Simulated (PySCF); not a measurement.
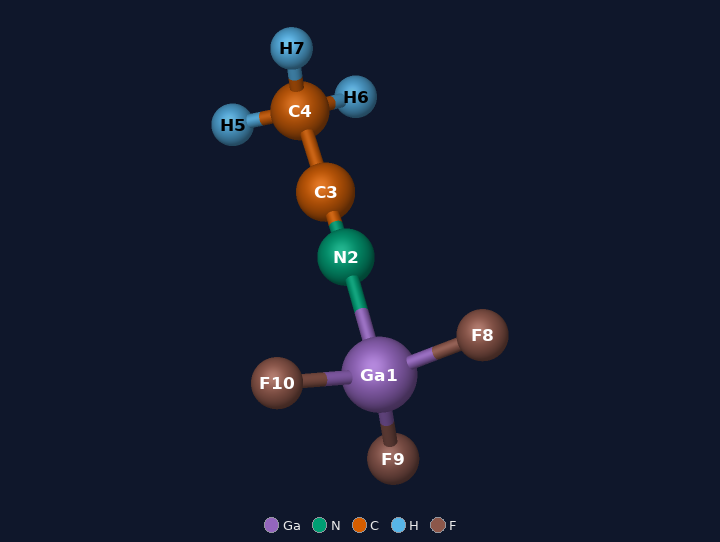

The geometry was computed by an optimisation with PBE0-D3(BJ)/def2-SVP. No frequency run is at hand to confirm it as a minimum. Method: delta-SCF UKS SCAN, pcX-2 on the ionised atom (unc-x2c-TZVPall on a metal), pcseg-1 elsewhere, spin-free X2C (PySCF 2.14.0).

Give the core-electron binding energies (to vacuum) of N2 1s, C3 1s, C4 1s, F8 1s.

| atom | level | binding energy (eV) |
| --- | --- | --- |
| N2 | 1s | 407.6 |
| C3 | 1s | 294.9 |
| C4 | 1s | 294.2 |
| F8 | 1s | 690.7 |

The PySCF run behind this (10 atoms in its input) needed 32 s of wall time on one thread of Arm Neoverse V1, with a peak memory of 0.5 GiB. The host was shared, so the time is rough.
